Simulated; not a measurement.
## Strength of the C–C bond: C2H3Cl2F → CH3 + CCl2F

Species: C2H3Cl2F (1,1-dichloro-1-fluoroethane) `CC(F)(Cl)Cl`, singlet; CH3 (methyl radical) `[CH3]`, doublet; CCl2F (dichlorofluoromethyl radical) `F[C](Cl)Cl`, doublet. 

Shapes, held fixed at every level: PBE0-D4/def2-TZVP. Programs: an electronic-structure code. The zero-point and thermal change to 298 K, harmonic and unscaled (PBE0-D4/def2-TZVP), is -20.6 kJ/mol.

```json
{"level": "BHLYP-D4/def2-TZVPP", "kind": "global hybrid", "ΔH(298 K) (kJ/mol)": "+355.4", "less CCSD(T)/CBS estimate": "-34.8", "core time (sum over the molecules)": "14 s"}
{"level": "PBE0-D4/def2-TZVPP", "kind": "global hybrid", "ΔH(298 K) (kJ/mol)": "+369.2", "less CCSD(T)/CBS estimate": "-21.0", "core time (sum over the molecules)": "14 s"}
{"level": "r2SCAN0-D4/def2-TZVPP", "kind": "global hybrid", "ΔH(298 K) (kJ/mol)": "+348.2", "less CCSD(T)/CBS estimate": "-42.0", "core time (sum over the molecules)": "23 s"}
{"level": "wB97M-V/def2-TZVPP", "kind": "range-separated hybrid", "ΔH(298 K) (kJ/mol)": "+389.0", "less CCSD(T)/CBS estimate": "-1.2", "core time (sum over the molecules)": "44 s"}
{"level": "wB97X-V/def2-TZVPP", "kind": "range-separated hybrid", "ΔH(298 K) (kJ/mol)": "+384.3", "less CCSD(T)/CBS estimate": "-5.9", "core time (sum over the molecules)": "31 s"}
{"level": "MP2/def2-SVP", "kind": "perturbation theory", "ΔH(298 K) (kJ/mol)": "+400.0", "less CCSD(T)/CBS estimate": "+9.8", "core time (sum over the molecules)": "–"}
{"level": "CCSD/def2-TZVPP", "kind": "coupled cluster or CI", "ΔH(298 K) (kJ/mol)": "+369.6", "less CCSD(T)/CBS estimate": "-20.6", "core time (sum over the molecules)": "–"}
{"level": "CCSD(T)/CBS estimate", "kind": "coupled cluster or CI", "ΔH(298 K) (kJ/mol)": "+390.2", "less CCSD(T)/CBS estimate": "0.0", "core time (sum over the molecules)": "5 min"}
```

The highest level, CCSD(T)/CBS estimate, gives ΔH(298 K) = +390.2 kJ/mol; the levels span +348.2 to +400.0. The column of differences is taken from that level and isn't an error. No measured value is set beside it here. Open shells run unrestricted unless RO is named. The CBS estimate extrapolates MP2 from def2-TZVPP and def2-QZVPP and adds CCSD(T) − MP2 in the triple-zeta set, cores frozen. Core time is wall time times threads, on shared x86 and Arm servers, and rough.

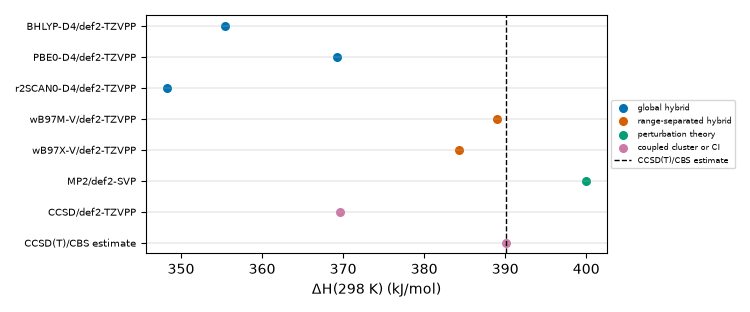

The values of the table, level by level.

Timing: 24 of the runs behind this (inputs of 4 to 8 atoms) needed 0.35 to 52 s of wall time each (median 2.4 s), on 2 to 4 threads of Intel Xeon 6975P-C (where recorded). Among them: PBE0-D4/def2-TZVPP single point (3 runs), 0.35 to 2.7 s each; BHLYP-D4/def2-TZVPP single point (3 runs), 0.35 to 2.8 s each; r2SCAN0-D4/def2-TZVPP single point (3 runs), 0.85 to 4.8 s each; wB97X-V/def2-TZVPP single point (3 runs), 1.1 to 6 s each; CCSD(T)/def2-TZVPP single point (3 runs), 1.1 to 24 s each; PBE0-D4/def2-TZVP vibrational analysis (3 runs), 3.1 to 52 s each. Launch command of the longest: `dft run in.yaml --threads 4 --pin off --events-out ev --progress --plain --max-ram 10444MiB`. This isn't a like-for-like benchmark. Some hosts were shared with other jobs. The program was a development build.
